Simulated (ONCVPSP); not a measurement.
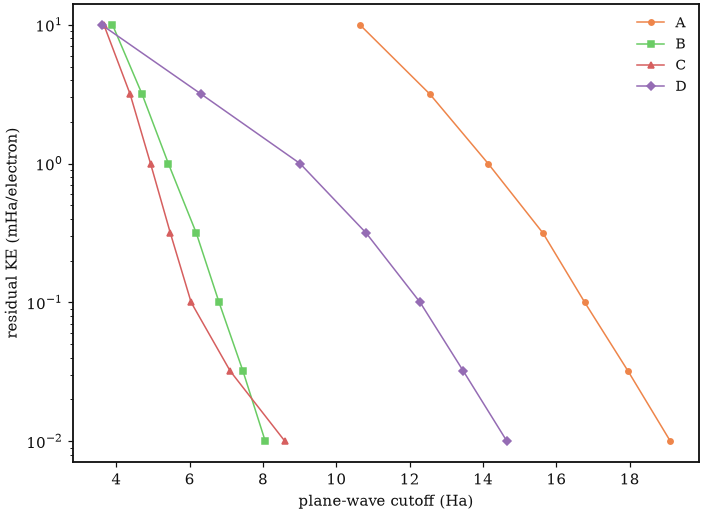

The residual kinetic energy of the 5s wave for 4 variants of one potential.

Base settings:

Input of ONCVPSP 4.0.1:

```
# ATOM AND REFERENCE CONFIGURATION
# atsym  z   nc   nv     iexc    psfile
  Er 68.00    9    4        4      upf
#
#   n    l    f
    1    0    2.00
    2    0    2.00
    2    1    6.00
    3    0    2.00
    3    1    6.00
    3    2   10.00
    4    0    2.00
    4    1    6.00
    4    2   10.00
    4    3   12.00
    5    0    2.00
    5    1    6.00
    6    0    2.00
#
# PSEUDOPOTENTIAL AND OPTIMIZATION
# lmax
    3
#
#   l,   rc,      ep,       ncon, nbas, qcut
    0    2.40    0.00    4    7    6.40
    1    2.10    0.00    3    6    6.10
    2    2.10    0.12    4    7    4.20
    3    0.70    0.00    4    9   24.00
#
# LOCAL POTENTIAL
# lloc, lpopt,  rc(5),   dvloc0
    4    5    0.65    0.00
#
# VANDERBILT-KLEINMAN-BYLANDER PROJECTORs
# l, nproj, debl
    0    3    2.50
    1    2    2.20
    2    2    3.90
    3    2    2.90
#
# MODEL CORE CHARGE
# icmod, fcfact, rcfact
    3    4.25    1.15
#
# LOG DERIVATIVE ANALYSIS
# epsh1, epsh2, depsh
   -3.00    5.00    0.02
#
# OUTPUT GRID
# rlmax, drl
    6.00    0.01
#
# TEST CONFIGURATIONS
# ncnf
    4
# nvcnf
#   n    l    f
    4
    4    3   12.00
    5    0    2.00
    5    1    6.00
    6    0    1.00
#
    4
    4    3   12.00
    5    0    2.00
    5    1    6.00
    6    0    0.00
#
    4
    4    3   11.00
    5    0    2.00
    5    1    6.00
    6    0    0.00
#
    4
    4    3   11.00
    5    0    2.00
    5    1    6.00
    6    0    2.00
#
```

Launched with:
```bash
oncvpsp.x < Er.dat > Er.out
```

Functional and relativity: PBE, scalar-relativistic.

In the d channel the program set the typed energies aside and used 0.050, 3.950 Ha.

**The variants differ in the radius of the s channel: 1.96 bohr, 2.62 bohr, 3.08 bohr, 3.42 bohr. Which curve belongs to which value?**

A: 1.96 bohr; B: 3.42 bohr; C: 3.08 bohr; D: 2.62 bohr.

**What did the other tests of these runs give?**

A: loose cutoff 242 Ha; bound ghosts flagged s, p; 1 of 4 tests not solved. B: loose cutoff 242 Ha; bound ghosts flagged s, p; 1 of 4 tests not solved. C: loose cutoff 242 Ha; bound ghosts flagged s, p; 1 of 4 tests not solved. D: loose cutoff 242 Ha; bound ghosts flagged s, p; 1 of 4 tests not solved. The loose cutoff is the first of the cutoffs at which the residual kinetic energy of the hardest occupied pseudo-wave falls to 1 and 0.1 mHa per electron.

Run times: 5 timed runs behind this took 7.4 to 8.8 s of wall time each (median 7.8 s), on one thread (processor not recorded).
